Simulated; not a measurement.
```sh
dft run in.yaml --threads 2 --pin off --events-out ev --progress --plain --max-ram 4352MiB
```

```yaml
crystal:
  periodic: [false, false, false]
  atoms:
    - {symbol: B, position_ang: [0.637874, -0.160240, 0.203782]}
    - {symbol: C, position_ang: [-0.622949, 0.146145, -0.200732]}
    - {symbol: C, position_ang: [-1.858314, 0.446620, -0.597036]}
    - {symbol: C, position_ang: [2.070839, -0.508922, 0.663453]}
basis:
  gaussian: {orbitals: def2-TZVPP}
total_charge: 1
hamiltonian: {xc: {name: wB97M-V}}
```

Work out the structure from the coordinates.

It has 4 atoms: 3 carbon and 1 boron (C₃B⁺). The point group is C∞v. All atoms lie on one line. Coordination: 1 B linear; 1 C linear.

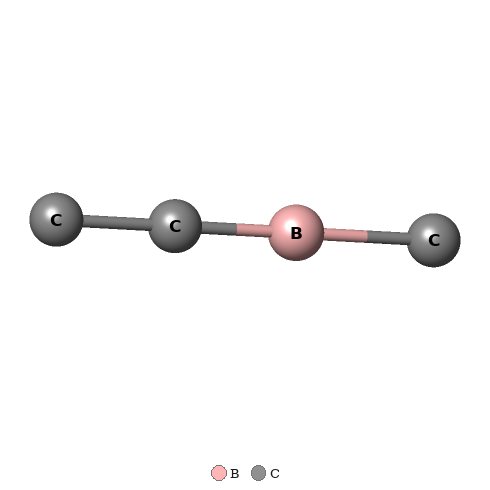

Run time: a run of the wB97M-V/def2-TZVPP calculation behind this (4 atoms in its input) took 5.5 s on 2 threads of Intel Xeon Platinum 8488C. The host was shared with other jobs. The program was a development build.
